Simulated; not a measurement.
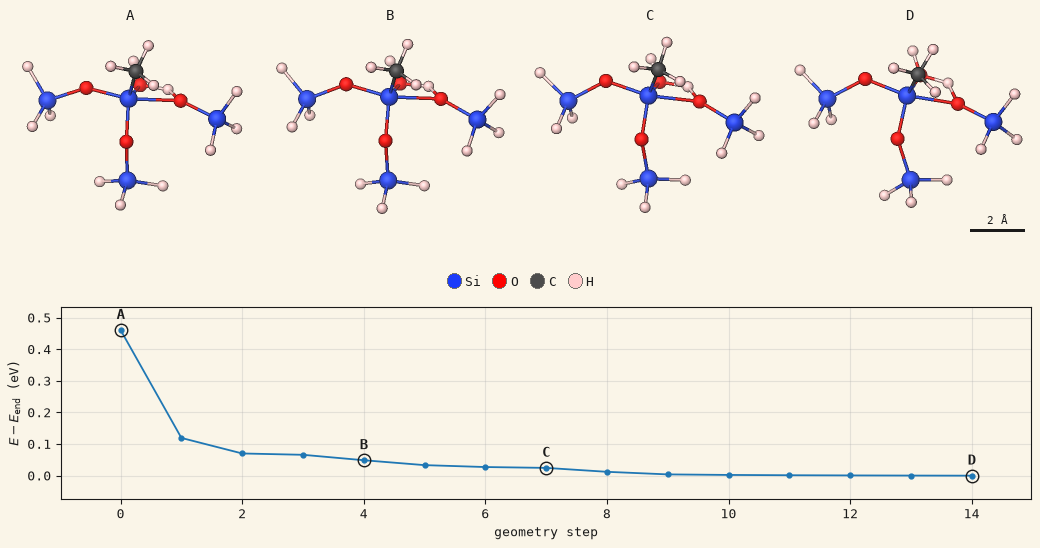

Frames of a constrained relaxation of CH14O4Si4, marked on the history of the run. The picture is a ball-and-stick view, seen at a tilt.

The reaction that was planned forms Si1–O10, O2–H9 and breaks Si1–O2, H9–O10 (atoms numbered from 1 in input order).

Theory: RKS PBE0-D4/def2-SVP.

The input:
```yaml
crystal:
  periodic: [false, false, false]
  atoms:
    - {symbol: Si, position_ang: [-0.323700, 0.415300, 0.217400]}
    - {symbol: O, position_ang: [-0.233500, 0.391100, -1.740300]}
    - {symbol: Si, position_ang: [0.728100, 0.503400, -3.019300]}
    - {symbol: O, position_ang: [-0.957500, 0.280800, 1.740700]}
    - {symbol: Si, position_ang: [-1.044700, -0.570400, 3.108800]}
    - {symbol: O, position_ang: [0.995100, -0.508500, 0.323400]}
    - {symbol: Si, position_ang: [1.684700, -1.967500, 0.191900]}
    - {symbol: C, position_ang: [-0.139700, 2.300200, 0.154900]}
    - {symbol: H, position_ang: [-1.302000, -0.283400, -1.432100]}
    - {symbol: O, position_ang: [-1.759600, -0.588000, -0.455400]}
    - {symbol: H, position_ang: [0.455600, 1.800100, -3.652400]}
    - {symbol: H, position_ang: [2.140300, 0.404400, -2.652200]}
    - {symbol: H, position_ang: [0.332800, -0.598100, -3.906100]}
    - {symbol: H, position_ang: [-1.413900, -1.961900, 2.825100]}
    - {symbol: H, position_ang: [0.241000, -0.505700, 3.804300]}
    - {symbol: H, position_ang: [-2.113400, 0.122900, 3.831900]}
    - {symbol: H, position_ang: [3.060000, -1.703200, 0.611100]}
    - {symbol: H, position_ang: [1.593800, -2.422800, -1.198200]}
    - {symbol: H, position_ang: [0.992700, -2.906700, 1.079700]}
    - {symbol: H, position_ang: [-0.062600, 2.712100, 1.153800]}
    - {symbol: H, position_ang: [-0.985300, 2.767900, -0.338200]}
    - {symbol: H, position_ang: [0.747300, 2.572900, -0.403800]}
    - {symbol: H, position_ang: [-2.635200, -0.255000, -0.245100]}
basis:
  gaussian: {orbitals: def2-SVP}
hamiltonian: {xc: pbe0, dispersion: d4}
relax: {f_tol: 0.04, max_steps: 150, escape_saddle: false, constraints: [{distance: [0, 9]}, {distance: [1, 8]}, {distance: [0, 1]}, {distance: [8, 9]}]}
```

Run as
```bash
dft run in.yaml --threads 4 --pin off --events-out ev --progress --plain --max-ram 66560MiB --backend cuda --devices 0, --max-vram 37GiB
```

**What happens along the run?**

After 14 geometry steps the energy has fallen by 0.461 eV. Largest force component left free by the constraints: 1.5 eV/Å at the start, 0.028 eV/Å at the end. H19 moves most after the best rigid fit: 0.55 Å. By element the largest moves are H 0.55 Å, O 0.46 Å, Si 0.18 Å, C 0.15 Å. Near-neighbour distances that change, for instance: O2–Si3 1.604 → 1.658 Å, O4–Si5 1.614 → 1.657 Å, Si1–O4 1.655 → 1.696 Å, O6–Si7 1.619 → 1.658 Å. Among the angles between lasting bonds that change: Si1–O4–Si5 147.5° → 131.2°, O6–Si7–H17 102.4° → 109.2°, H9–O10–H23 118.0° → 124.6°. Among other motions, groups turn about O6–Si7 by about 65°, Si1–O6 by about 65°. From step 0 to 4: H16 moves most (0.23 Å), energy −0.412 eV. From step 4 to 7: H11 moves most (0.26 Å), energy −0.024 eV. From step 7 to 14: H19 moves most (0.46 Å), energy −0.025 eV.

The PBE0-D4/def2-SVP run behind this (23 atoms in its input) needed 48 s (wall time) on one NVIDIA H100 GPU, with 4 threads of AMD EPYC 7R13. The host and GPU were shared with other jobs. The program was a development build.
